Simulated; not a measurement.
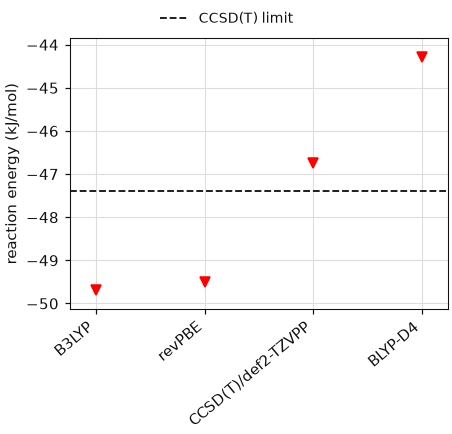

Electronic reaction energy of CH₇BGeSe (B[CH2][GeH2][SeH]) + BH₃S (BS) → B₂H₄S (BSB) + CH₆GeSe ([CH3][GeH2][SeH]) (SMILES in brackets) at several levels (functionals in def2-TZVPP unless a basis is named), isolated molecules at PBE0-D4 triple-zeta geometries, minima by their frequencies, no zero-point or thermal terms. The line is frozen-core CCSD(T) at the basis limit (MP2 extrapolated from triple and quadruple zeta, plus CCSD(T) less MP2 in a smaller set). No dispersion term is added to B3LYP and revPBE. The distance of CCSD(T)/def2-TZVPP to the limit includes basis error.

What do zero-point energy and temperature add?

Zero-point change 4.7 kJ/mol; at 298.15 K and 1 bar the CCSD(T) limit plus thermal terms gives an enthalpy of reaction of −43.0 and a free energy of −41.5 kJ/mol (harmonic PBE0-D4 modes, ideal gas).

Give the values.

```tsv
level	kJ/mol	less CCSD(T) limit
B3LYP	−49.7	−2.3
revPBE	−49.5	−2.1
CCSD(T)/def2-TZVPP	−46.8	0.6
BLYP-D4	−44.3	3.1
CCSD(T) limit	−47.4	0.0
```

Caveats: no scalar relativity up to krypton; outer-core shells are correlated without core-valence functions, which makes the correlated values less sure; one conformer of each flexible molecule.
